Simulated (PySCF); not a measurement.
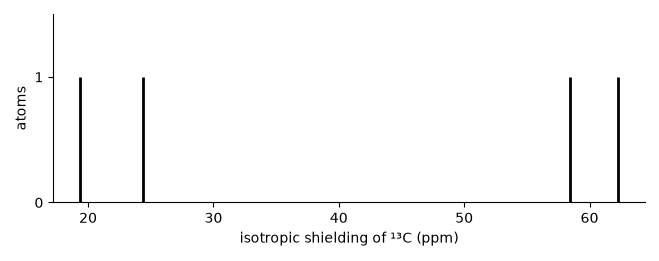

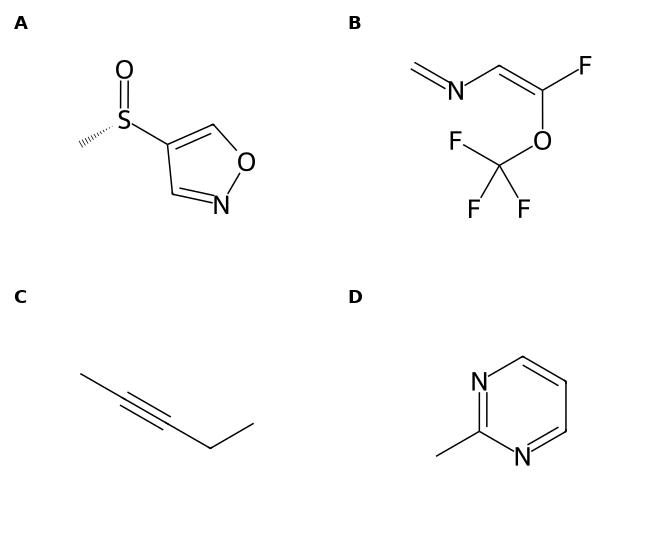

The sticks are computed shieldings of one of the molecules, for one fixed geometry (PBE0-D3(BJ)/def2-SVP) with near-equal lines merged to their mean. Low shielding means a high chemical shift. Method: GIAO PBE0/pcSseg-1 NMR shielding, non-relativistic, IEF-PCM dimethylsulfoxide (PySCF 2.14.0).

**Which molecule gives this pattern?**

B, `C=N/C=C(/F)OC(F)(F)F`. Its 4 C atoms give lines at 19.4, 24.4, 58.4, 62.3 ppm.

Time and hardware: 4 timed runs behind this (PBE0/pcSseg-1 NMR shielding; inputs of 13 atoms) needed 23 to 78 s of wall time each, on one thread (processor not recorded).
